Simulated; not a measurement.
# C2H6AlFO (charge −1): single-point calculation

- system: C2H6AlFO, charge −1, multiplicity 2
- method: UKS B2PLYP/aug-cc-pVTZ

The geometry comes from this level: PBE0-D4/def2-TZVP.

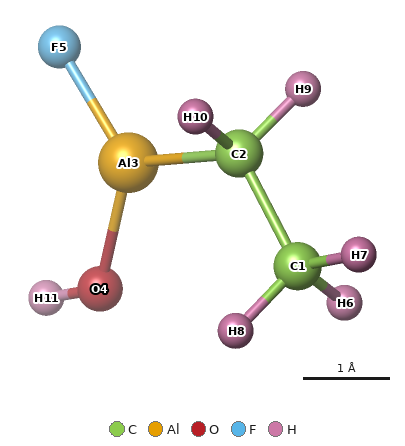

Fig. 1: The structure (ball-and-stick view, seen at a tilt; atoms are numbered from 1 in the order of the input). Sticks mark near contacts. Bond lengths as drawn: Al–C 1.94 Å, Al–F 1.65 Å, Al–O 1.69 Å, C–C 1.53 Å, C–H 1.09 to 1.10 Å and H–O 0.96 Å.

### Input
```yaml
crystal:
  periodic: [false, false, false]
  atoms:
    - {symbol: C, position_ang: [-0.899708, 0.186682, -1.220807]}
    - {symbol: C, position_ang: [-0.558308, 0.711519, 0.173930]}
    - {symbol: Al, position_ang: [0.863775, -0.228360, 1.100572]}
    - {symbol: O, position_ang: [1.656495, -1.532424, 0.375190]}
    - {symbol: F, position_ang: [1.327646, 0.231512, 2.620375]}
    - {symbol: H, position_ang: [-1.218628, -0.857679, -1.192499]}
    - {symbol: H, position_ang: [-1.706414, 0.763481, -1.682270]}
    - {symbol: H, position_ang: [-0.038867, 0.232781, -1.891627]}
    - {symbol: H, position_ang: [-1.444207, 0.690935, 0.820586]}
    - {symbol: H, position_ang: [-0.278375, 1.771276, 0.128398]}
    - {symbol: H, position_ang: [2.362091, -2.026624, 0.788754]}
basis:
  gaussian: {orbitals: aug-cc-pVTZ}
total_charge: -1
magnetization: {spin_polarized: true, initial_magnetization: 1}
hamiltonian: {xc: {name: B2PLYP}}
accuracy: high
kpoints: {mp_grid: {grid: [2, 2, 2]}}
output: {forces: true}
```

Machine: 4 threads of Arm Neoverse V2, 23 GiB of memory available, shared host.

Launched with:
```bash
dft run in.yaml --threads 4 --pin off --events-out ev --progress --plain --max-ram 10444MiB
```

### Output
```
Error: invalid value for `basis.gaussian`: such a run doesn't read kpoints; remove what it names
```

### What the run reported

```tsv
quantity	value
outcome	refused by the program
```

### What went wrong

This input holds a deliberate fault: key. The program refused the input: “invalid value for `basis.gaussian`: such a run doesn't read kpoints; remove what it names”

Time and hardware: the run behind this (11 atoms in its input) lasted 0.05 s of wall time on 4 threads of Arm Neoverse V2. The machine was shared, so the time is rough. The program was a development build.
